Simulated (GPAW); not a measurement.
**1T-VO2 monolayer: simulated STM images**

What would a tunnelling microscope show on 1T-VO2 monolayer?

Program: GPAW 26.7.0. Level of theory: GPAW, PAW setups; layer in a repeated cell with vacuum, relaxation of atoms and in-plane cell, in the first sound run; inputs show where later runs differ. Results are calculated unless marked as measured.

## (1) The structure

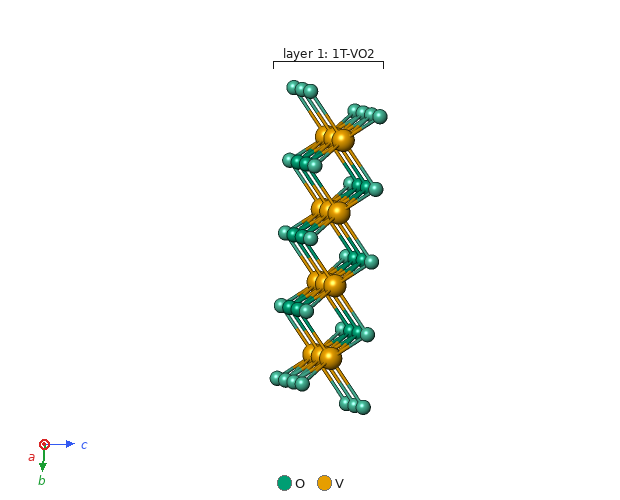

The cell as given, from the side, with the c axis across the page (oxygen teal, vanadium orange). 2×3×1 cells are drawn. Some periodic images of atoms are drawn too.

The cell holds 3 atoms: 2 O and 1 V. Its edges and angles: a = 2.965 Å, b = 2.965 Å, c = 20.282 Å, α = 90.0°, β = 90.0°, γ = 120.0°. Vacuum lies along c.

## (2) Relaxing the atoms

Forces are removed first; all later runs use this geometry.

Input file run.py:

```python
import json
import numpy as np
from ase import Atoms
from ase.filters import FrechetCellFilter
from ase.optimize import BFGS
from gpaw import GPAW, PW

slab = Atoms(
    ['O', 'V', 'O'],
    positions=[
        [1.48237, 0.85584, 9.00000],
        [0.00000, 0.00000, 10.14078],
        [-0.00000, 1.71169, 11.28155]],
    cell=[[2.96473, 0.0, 0.0], [-1.48237, 2.56753, 0.0], [0.0, 0.0, 20.2816]],
    pbc=[True, True, True],
    magmoms=[0.0, 1.0, 0.0])

slab.calc = GPAW(mode=PW(600), xc='PBE', kpts={'size': (12, 12, 1), 'gamma': True},
                 occupations={'name': 'fermi-dirac', 'width': 0.05}, nbands='160%',
                 convergence={'density': 1e-05}, maxiter=200,
                 symmetry={'tolerance': 1e-3}, txt='slab.txt')
result = {}
# The in-plane cell is free; stress needs a cell that repeats along all three vectors
path = []
opt = BFGS(FrechetCellFilter(slab, mask=[1, 1, 0, 0, 0, 1]), maxstep=0.2)
opt.attach(lambda: path.append((slab.get_potential_energy(), slab.positions.tolist(), slab.get_forces().tolist())))
result['relaxed'] = bool(opt.run(fmax=0.02, steps=45))
result['path'] = path
result['cell'] = slab.cell.tolist()
print('in-plane lattice', slab.cell.cellpar().round(4)[[0, 1, 5]])
energy = slab.get_potential_energy()
fermi = slab.calc.get_fermi_level()
v = slab.calc.get_electrostatic_potential().mean((0, 1)) - fermi
n = slab.calc.get_pseudo_density().mean((0, 1))
L = slab.cell[2, 2]
z = np.arange(len(v)) * L / len(v)
low, high = slab.positions[:, 2].min(), slab.positions[:, 2].max()
below, above = np.interp([low - 6.8, high + 6.8], z, v)
slopes = [np.interp(x, z, np.gradient(v, z)) for x in (low - 6.8, high + 6.8)]
eps = np.array([[slab.calc.get_eigenvalues(k, s) for k in range(len(slab.calc.get_ibz_k_points()))]
                for s in range(slab.calc.get_number_of_spins())]) - fermi
top, bottom = eps[eps < 0].max(), eps[eps > 0].min()
dipole = slab.get_dipole_moment()[2]
print(f'energy {energy:.4f} eV, Fermi level {fermi:.4f} eV, dipole {dipole:.5f} e A')
print(f'potential 6.8 A off the faces, from the Fermi level: lower {below:.4f} eV, upper {above:.4f} eV')
print(f'slope of the potential there: lower {slopes[0]:.5f}, upper {slopes[1]:.5f} eV/A')
print(f'nearest levels on the mesh: {top:.4f} and {bottom:.4f} eV')
print('magnetic moment', round(slab.get_magnetic_moment(), 3))
result.update(energy=energy, fermi=fermi, dipole=dipole, below=below, above=above, slopes=slopes, edges=[top, bottom],
              z=z.tolist(), v=v.tolist(), n=n.tolist(), positions=slab.positions.tolist(),
              forces=slab.get_forces(apply_constraint=False).tolist(), moments=slab.get_magnetic_moments().tolist())
json.dump(result, open('result.json', 'w'))
```

Started as:

```
OMP_NUM_THREADS=1 OPENBLAS_NUM_THREADS=1 python run.py
```

Output:

```text
Step          Energy          fmax
BFGS:    0      -24.704261        2.635812
BFGS:    1      -24.963613        1.978245
BFGS:    2      -25.166011        0.863895
BFGS:    3      -25.219266        0.179385
BFGS:    4      -25.217097        0.077431
BFGS:    5      -25.215922        0.063021
BFGS:    6      -25.211277        0.062899
BFGS:    7      -25.209631        0.028770
BFGS:    8      -25.209644        0.004414
in-plane lattice [  2.8536   2.8536 120.0001]
energy -25.2030 eV, Fermi level -3.8593 eV, dipole -0.00038 e A
potential 6.8 A off the faces, from the Fermi level: lower 6.6286 eV, upper 6.6309 eV
slope of the potential there: lower -0.00070, upper -0.00026 eV/A
nearest levels on the mesh: -0.0045 and 0.0122 eV
magnetic moment 1.0
```

Elapsed: 12 min, on 1 thread of Arm Neoverse V1, shared host; peak memory 0.4 GiB.

Numbers from this step:

```
dipole along the normal                    : -3.81e-4 e·Å
levels nearest the Fermi level on the mesh : -0.004541, 0.01225 eV from the Fermi level
site moments                               : -0.008182, 0.9420, -0.008182 μB
sum of the site moments                    : 0.9256 μB
```

Table of electrostatic potential energy of an electron (without an applied field's), less the Fermi level, planar mean by z:

| z (Å) | electrostatic potential energy of an electron (without an applied field's), less the Fermi level, planar mean (eV) |
| --- | --- |
| 0 | 6.63 |
| 2 | 6.63 |
| 4 | 6.63 |
| 6 | 6.62 |
| 8 | 6.19 |
| 10 | -18.7 |
| 12 | 5.37 |
| 14 | 6.63 |
| 16 | 6.63 |
| 18 | 6.63 |
| 20 | 6.63 |

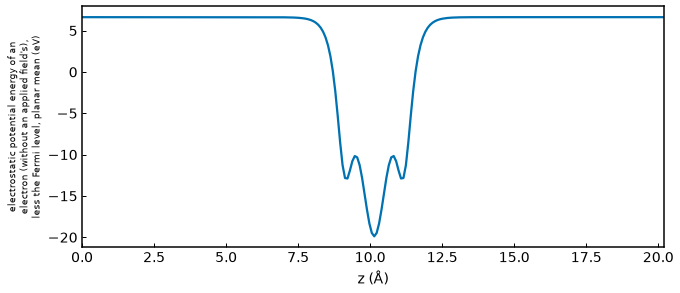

Electrostatic potential energy of an electron (without an applied field's), less the Fermi level, planar mean, plotted against z.

The pseudo valence density, planar mean oscillates, so the rows of the table below give means over windows of 2 Å about each position, cut where the curve ends. Its maxima inside the range that stand out by 2 % of the span (Å: e/Å³): 9.1: 1.07, 10.1: 2.13, 11.2: 1.07. Its minima: 9.5: 0.889, 10.8: 0.889.

Table of pseudo valence density, planar mean by z; means over each step:

| z (Å) | pseudo valence density, planar mean (e/Å³) |
| --- | --- |
| 6 | 1.2e-4 |
| 8 | 0.185 |
| 10 | 1.26 |
| 12 | 0.329 |
| 14 | 3.2e-4 |
| 16 | 0 |

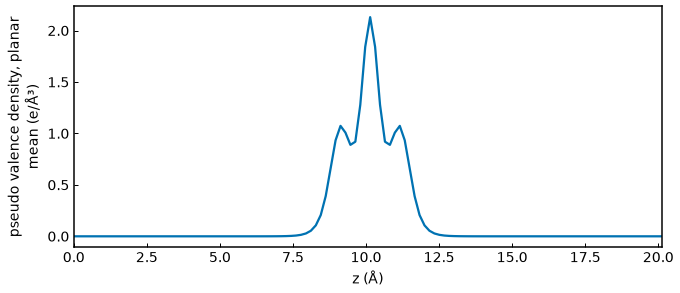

Pseudo valence density, planar mean against z.

Site moment by atom:

| atom | site moment (μB) |
| --- | --- |
| O1 | -0.008 |
| V2 | 0.942 |
| O3 | -0.008 |

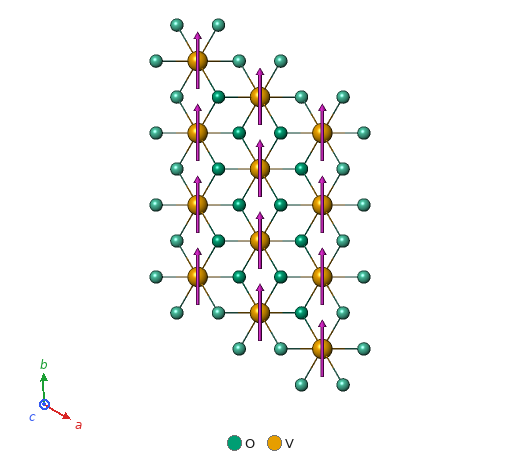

Site moment as arrows, the longest 0.942 μB. Up and down stand for the sign. Arrows give size and sign along the axis of quantisation, drawn up and down the page. 2×3×1 cells are drawn. Some periodic images of atoms are drawn too.

The relaxation lowered the energy of the cell by 0.506 eV (energies extrapolated to zero smearing; the optimiser's log prints free energies). The largest force left on a free atom is 0.0041 eV/Å.

## (3) Plane waves, PBE

The work function is the vacuum plateau of the electrostatic potential less the Fermi level; a dipole layer lets the two faces have plateaus of their own.

This step: GPAW, PAW setups; slab in vacuum (GPAW 26.7.0).

The cell differs from the one that the last finished run ended in (c 20.282 → 20.047 Å).

Input file run.py:

```python
import json
import numpy as np
from ase import Atoms
from ase.dft.stm import STM
from gpaw import GPAW, PW

slab = Atoms(
    ['O', 'V', 'O'],
    positions=[
        [1.42682, 0.82377, 9.00000],
        [-0.00000, -0.00000, 10.02344],
        [-0.00000, 1.64755, 11.04687]],
    cell=[[2.85364, -0.0, 0.0], [-1.42682, 2.47132, 0.0], [0.0, 0.0, 20.0469]],
    pbc=[True, True, False],
    magmoms=[0.0, 1.0, 0.0])

slab.calc = GPAW(mode=PW(500), xc='PBE', kpts={'size': (12, 12, 1), 'gamma': True},
                 occupations={'name': 'fermi-dirac', 'width': 0.05}, nbands='160%',
                 convergence={'density': 1e-05}, maxiter=200,
                 poissonsolver={'dipolelayer': 'xy'},
                 symmetry={'tolerance': 1e-3}, txt='slab.txt')
result = {}
energy = slab.get_potential_energy()
fermi = slab.calc.get_fermi_level()
v = slab.calc.get_electrostatic_potential().mean((0, 1)) - fermi
n = slab.calc.get_pseudo_density().mean((0, 1))
L = slab.cell[2, 2]
z = np.arange(len(v)) * L / len(v)
low, high = slab.positions[:, 2].min(), slab.positions[:, 2].max()
below, above = np.interp([low - 6.8, high + 6.8], z, v)
slopes = [np.interp(x, z, np.gradient(v, z)) for x in (low - 6.8, high + 6.8)]
eps = np.array([[slab.calc.get_eigenvalues(k, s) for k in range(len(slab.calc.get_ibz_k_points()))]
                for s in range(slab.calc.get_number_of_spins())]) - fermi
top, bottom = eps[eps < 0].max(), eps[eps > 0].min()
dipole = slab.get_dipole_moment()[2]
print(f'energy {energy:.4f} eV, Fermi level {fermi:.4f} eV, dipole {dipole:.5f} e A')
print(f'potential 6.8 A off the faces, from the Fermi level: lower {below:.4f} eV, upper {above:.4f} eV')
print(f'slope of the potential there: lower {slopes[0]:.5f}, upper {slopes[1]:.5f} eV/A')
print(f'nearest levels on the mesh: {top:.4f} and {bottom:.4f} eV')
print('magnetic moment', round(slab.get_magnetic_moment(), 3))
result.update(energy=energy, fermi=fermi, dipole=dipole, below=below, above=above, slopes=slopes, edges=[top, bottom],
              z=z.tolist(), v=v.tolist(), n=n.tolist(), positions=slab.positions.tolist(),
              forces=slab.get_forces(apply_constraint=False).tolist(), moments=slab.get_magnetic_moments().tolist())

# Images need the states of the whole zone, up to time reversal
slab.calc = slab.calc.fixed_density(symmetry={'point_group': False}, txt='states.txt', nbands='250%',
                                    convergence={'bands': 'CBM+1.3'})
stm = STM(slab)
result['stm'] = []
for bias in [-1.0, 1.0]:
    height = high + 4.0
    current = stm.get_averaged_current(bias, height)
    x, y, h = stm.scan(bias, current)
    i, f = divmod(height / L * stm.ldos.shape[2], 1)
    I = abs((1 - f) * stm.ldos[:, :, int(i)] + f * stm.ldos[:, :, int(i) + 1])
    print(f'bias {bias} V: mean current at 4.0 A {current:.4e}, corrugation {np.ptp(h):.4f} A')
    result['stm'].append(dict(bias=bias, current=current, h=(h - high).tolist(), I=I.tolist()))
json.dump(result, open('result.json', 'w'))
```

Output:

```text
energy -24.5275 eV, Fermi level -3.8208 eV, dipole -0.00020 e A
potential 6.8 A off the faces, from the Fermi level: lower 6.6239 eV, upper 6.6295 eV
slope of the potential there: lower -0.00098, upper 0.00098 eV/A
nearest levels on the mesh: -0.0059 and 0.0114 eV
magnetic moment 1.0
bias -1.0 V: mean current at 4.0 A 1.3469e-07, corrugation 0.4469 A
bias 1.0 V: mean current at 4.0 A 6.5158e-07, corrugation 0.1906 A
```

The job ended after 3.8 min (1 thread; peak memory 0.61 GiB).

This step gave:

```yaml
dipole_along_the_normal: -2.01e-4 e·Å
levels_nearest_the_fermi_level_on_the_mesh: -0.005916, 0.01143 eV from the Fermi level
upper_work_function: 6.629 eV
lower_work_function: 6.624 eV
site_moments: -0.008339, 0.9423, -0.008339 μB
corrugation_minus_1: 0.4469 Å
corrugation_1: 0.1906 Å
```

Table of electrostatic potential energy of an electron (without an applied field's), less the Fermi level, planar mean by z:

| z (Å) | electrostatic potential energy of an electron (without an applied field's), less the Fermi level, planar mean (eV) |
| --- | --- |
| 0 | 6.63 |
| 2 | 6.62 |
| 4 | 6.62 |
| 6 | 6.62 |
| 8 | 5.93 |
| 10 | -19.8 |
| 12 | 5.80 |
| 14 | 6.62 |
| 16 | 6.63 |
| 18 | 6.63 |

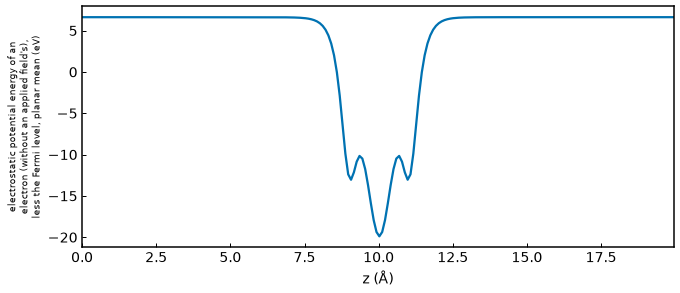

Electrostatic potential energy of an electron (without an applied field's), less the Fermi level, planar mean against z.

The pseudo valence density, planar mean oscillates, so the rows of the table below give means over windows of 2 Å about each position, cut where the curve ends. Its maxima inside the range that stand out by 2 % of the span (Å: e/Å³): 9.0: 1.06, 9.9: 2.03, 11.1: 1.06. Its minima: 9.4: 0.888, 10.7: 0.888.

Pseudo valence density, planar mean against z; means over each step:

| z (Å) | pseudo valence density, planar mean (e/Å³) |
| --- | --- |
| 6 | 1.8e-4 |
| 8 | 0.244 |
| 10 | 1.26 |
| 12 | 0.268 |
| 14 | 2.1e-4 |
| 16 | 0 |

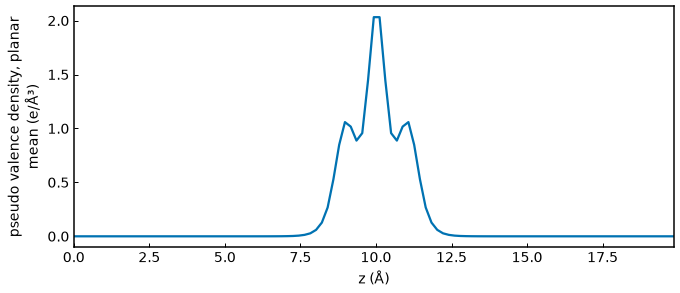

Pseudo valence density, planar mean, plotted against z.

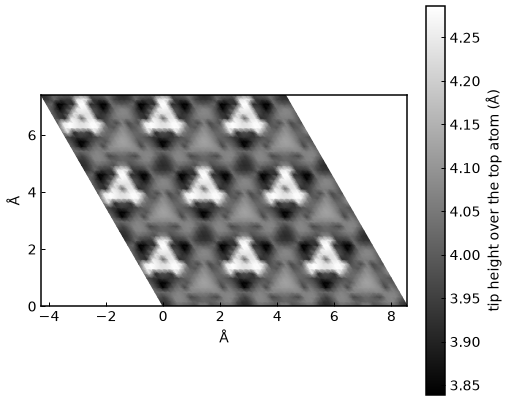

Tip height over the top atom over a1 and a2. Sample bias -1 V, constant current at the mean current 4.0 Å over the top atom. The cell is repeated, with its origin at the lower left corner.

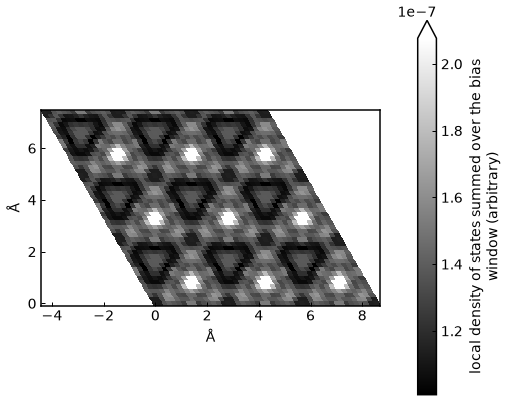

Local density of states summed over the bias window over a1 and a2. Sample bias -1 V, constant height 4.0 Å over the top atom. The cell is repeated, with its origin at the lower left corner.

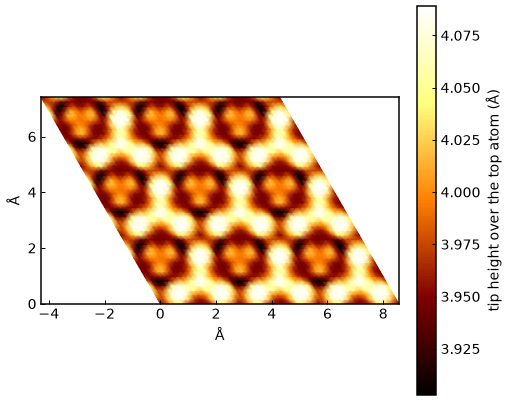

Tip height over the top atom over a1 and a2. Sample bias 1 V, constant current at the mean current 4.0 Å over the top atom. The cell is repeated, with its origin at the lower left corner.

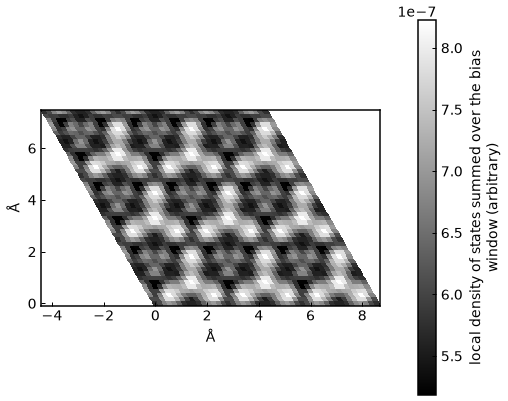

Local density of states summed over the bias window over a1 and a2. Sample bias 1 V, constant height 4.0 Å over the top atom. The cell is repeated, with its origin at the lower left corner.

Force by atom:

| atom | x (eV/Å) | y (eV/Å) | z (eV/Å) | size |
| --- | --- | --- | --- | --- |
| O1 | 0.0000 | 0.0000 | -0.0659 | 0.0659 |
| V2 | 0.0000 | 0.0000 | 0.0000 | 0.0000 |
| O3 | 0.0000 | 0.0000 | 0.0659 | 0.0659 |

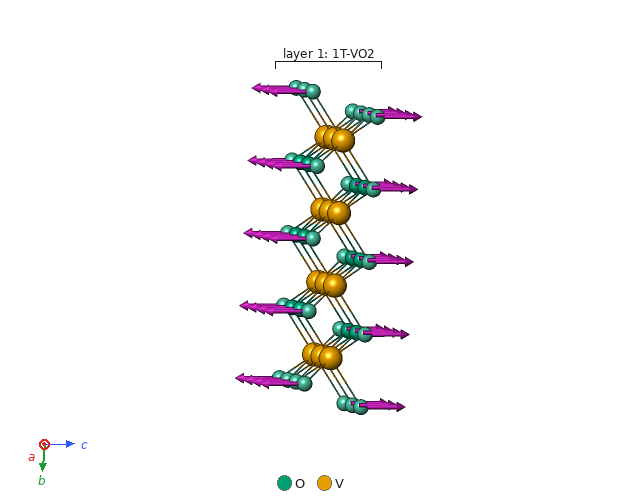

Force as arrows, the longest 0.0659 eV/Å. 2×3×1 cells are drawn. Some periodic images of atoms are drawn too.

The potential is flat to 9.8e-4 eV/Å where it is read, so the vacuum is wide enough.

## (4) A changed run

One more run, with changed settings.

run.py: that of step 3 with these lines changed.

```diff
@@ -3,3 +3,2 @@
 from ase import Atoms
-from ase.dft.stm import STM
 from gpaw import GPAW, PW
@@ -16,5 +15,5 @@
 
-slab.calc = GPAW(mode=PW(500), xc='PBE', kpts={'size': (12, 12, 1), 'gamma': True},
+slab.calc = GPAW(mode=PW(500), xc='PBE', kpts={'size': (1, 1, 1), 'gamma': True},
                  occupations={'name': 'fermi-dirac', 'width': 0.05}, nbands='160%',
-                 convergence={'density': 1e-05}, maxiter=200,
+                 convergence={'density': 1e-05}, maxiter=50,
                  poissonsolver={'dipolelayer': 'xy'},
@@ -43,16 +42,2 @@
               forces=slab.get_forces(apply_constraint=False).tolist(), moments=slab.get_magnetic_moments().tolist())
-
-# Images need the states of the whole zone, up to time reversal
-slab.calc = slab.calc.fixed_density(symmetry={'point_group': False}, txt='states.txt', nbands='250%',
-                                    convergence={'bands': 'CBM+1.3'})
-stm = STM(slab)
-result['stm'] = []
-for bias in [-1.0, 1.0]:
-    height = high + 4.0
-    current = stm.get_averaged_current(bias, height)
-    x, y, h = stm.scan(bias, current)
-    i, f = divmod(height / L * stm.ldos.shape[2], 1)
-    I = abs((1 - f) * stm.ldos[:, :, int(i)] + f * stm.ldos[:, :, int(i) + 1])
-    print(f'bias {bias} V: mean current at 4.0 A {current:.4e}, corrugation {np.ptp(h):.4f} A')
-    result['stm'].append(dict(bias=bias, current=current, h=(h - high).tolist(), I=I.tolist()))
 json.dump(result, open('result.json', 'w'))
```

Output:

```text
energy -20.7815 eV, Fermi level -4.4494 eV, dipole -0.00020 e A
potential 6.8 A off the faces, from the Fermi level: lower 7.3438 eV, upper 7.3493 eV
slope of the potential there: lower -0.00092, upper 0.00092 eV/A
nearest levels on the mesh: -0.0012 and 0.0012 eV
magnetic moment 1.0
```

Elapsed: 5.6 s, on 1 thread; peak memory 0.17 GiB.

The run finished. A setting was moved off its sound value on purpose, so it serves as a test and not as the result.

The fault put into the input: one k-point (kpts = [1, 1]).

The two runs compared:

| quantity | this run | sound run | difference |
| --- | --- | --- | --- |
| upper work function (eV) | 7.3493 | 6.6295 | 0.720 |
| lower work function (eV) | 7.3438 | 6.6239 | 0.720 |
| sum of the site moments (μB) | 0.93773 | 0.92562 | 0.0121 |

One result that differs is the lower work function, 7.34 eV against 6.62 eV.

## (5) What came out

| Property | Result |
| --- | --- |
| work function, upper and lower face | 6.629 and 6.624 eV |
| dipole along the normal | -2.0e-4 e Å |
| corrugation at -1 V | 0.447 Å as printed, 0.21 Å or less without short-wave noise |
| corrugation at 1 V | 0.191 Å as printed, 0.11 Å or less without short-wave noise |

In words: At -1 V and 1 V GPAW's map carries short-wave noise, which can't be real at this height: without waves under 1.5 Å it spans 0.21 Å against 0.45 Å printed and 0.11 Å against 0.19 Å printed. The reading below uses the filtered value, which may still be too high. The corrugation at constant current is largest at -1 V, where the tip height varies by 0.21 Å over the cell. Negative sample bias images filled states, positive bias empty ones. The images are of Tersoff-Hamann type: an s-wave tip, no tip-sample forces, heights closer than in a microscope. The starting lattice was a guess from atomic radii; the relaxation moved it by -4 %. The small printed dipole stands for a step of 5.2 meV from the lower to the upper face, and the probes find 5.6 meV; values this small are near the numerical noise of both. One magnetic start was tried; another order may lie lower. The layer's cell and atoms come from the relaxation; spin-orbit coupling and temperature are left out.

[Logs are printed without paths, hosts, clocks, repeated set-up lines and the standing remarks that a program may print on its own settings, such as how far it seeks lower states.]

[Hosts, paths, dates, database ids (printed as entryN), source tags and the programs' standing remarks are cut or masked in the printed files.]
